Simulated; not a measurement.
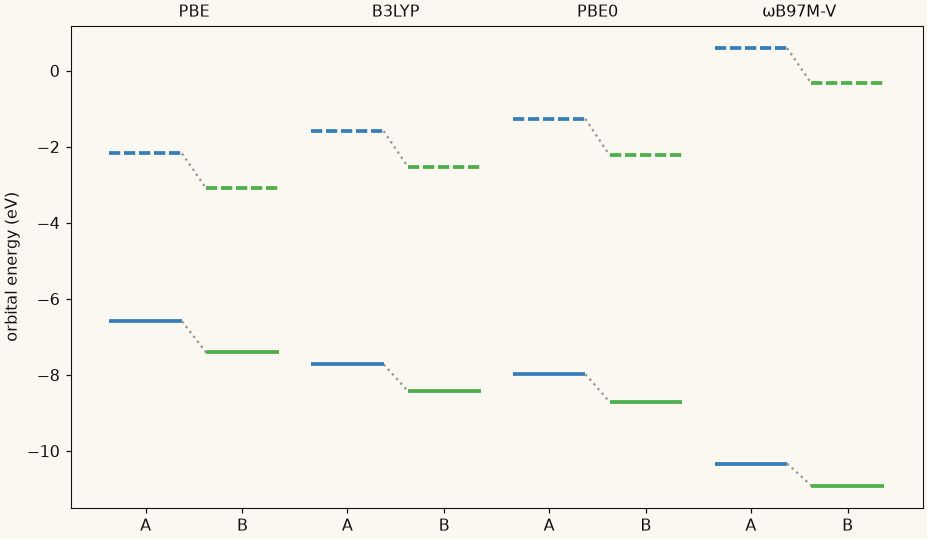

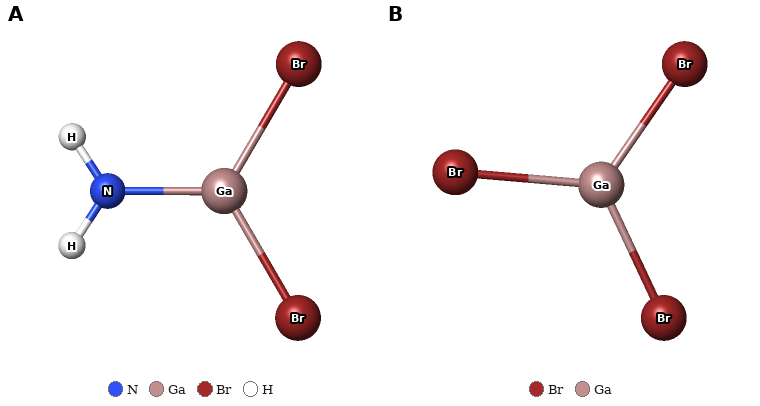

One change: A, GaNH₂Br₂ (SMILES [NH2][Ga]([Br])[Br]), becomes B, GaBr₃ (SMILES [Br][Ga]([Br])[Br]). NH₂ on Ga is replaced by Br. HOMO (solid) and LUMO (dashed) computed in def2-TZVPP at PBE0-D4/def2-TZVP geometries, both minima by their frequencies, gas phase. Empty levels above zero depend strongly on the basis.

Q: What does the change do to HOMO and LUMO?

A: PBE: the HOMO falls by 0.82 eV, the LUMO falls by 0.92 eV, and the separation goes from 4.41 to 4.31 eV. B3LYP: the HOMO falls by 0.70 eV, the LUMO falls by 0.94 eV, and the separation goes from 6.13 to 5.89 eV. PBE0: the HOMO falls by 0.73 eV, the LUMO falls by 0.96 eV, and the separation goes from 6.71 to 6.48 eV. ωB97M-V: the HOMO falls by 0.58 eV, the LUMO falls by 0.93 eV, and the separation goes from 10.93 to 10.58 eV.

Q: Do the functionals agree on the effect?

A: They agree on the direction for both levels; the HOMO shift lies between −0.82 and −0.58 eV and the LUMO shift between −0.96 and −0.92 eV, while the separations themselves differ by up to 6.5 eV between functionals.
